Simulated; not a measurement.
# Short-range order in 83GeO₂–17SiO₂ (mol %) glass

An 83GeO₂–17SiO₂ (mol %) glass at 3.43 g/cm³. The cell comes from a melt at 4000 K, run with the pair potential of Pedone and co-workers (2006) and cooled to 300 K at 25 K/ps. After that the atoms were relaxed with PBE in the fixed cell. At this density PBE finds a pressure of −1.8 GPa: the cell would rather shrink. g(r) compares the number of pairs at each distance with that of a uniform spread of atoms; distances are smeared by 0.07 Å.

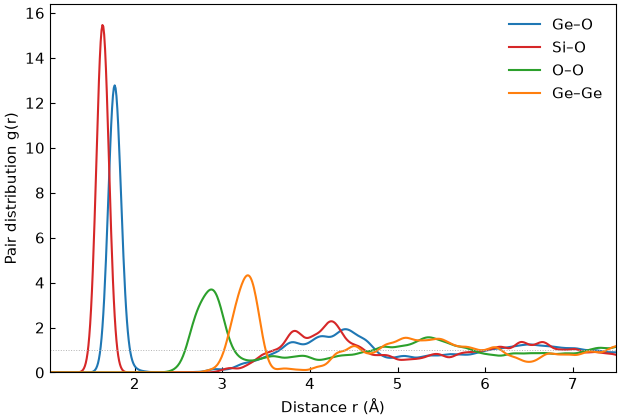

The Ge–O bonds average 1.78 Å, with a spread of 0.04 Å, and no Ge–O pair lies between 2.10 and 2.68 Å, so neighbours can be counted without a choice of cutoff: 4.04 for each Ge atom on average. The Si–O bonds average 1.64 Å, with a spread of 0.01 Å, and no Si–O pair lies between 1.68 and 3.01 Å, so neighbours can be counted without a choice of cutoff: every Si atom has four.

Values given without a source come from calculations.

Cost of the run (relaxation of atoms, PBE, Si15Ge71O172, 258 atoms, k-mesh 1×1×1, cutoff 420 eV): 13 min of wall time on 16 threads of Arm Neoverse V2, shared host.
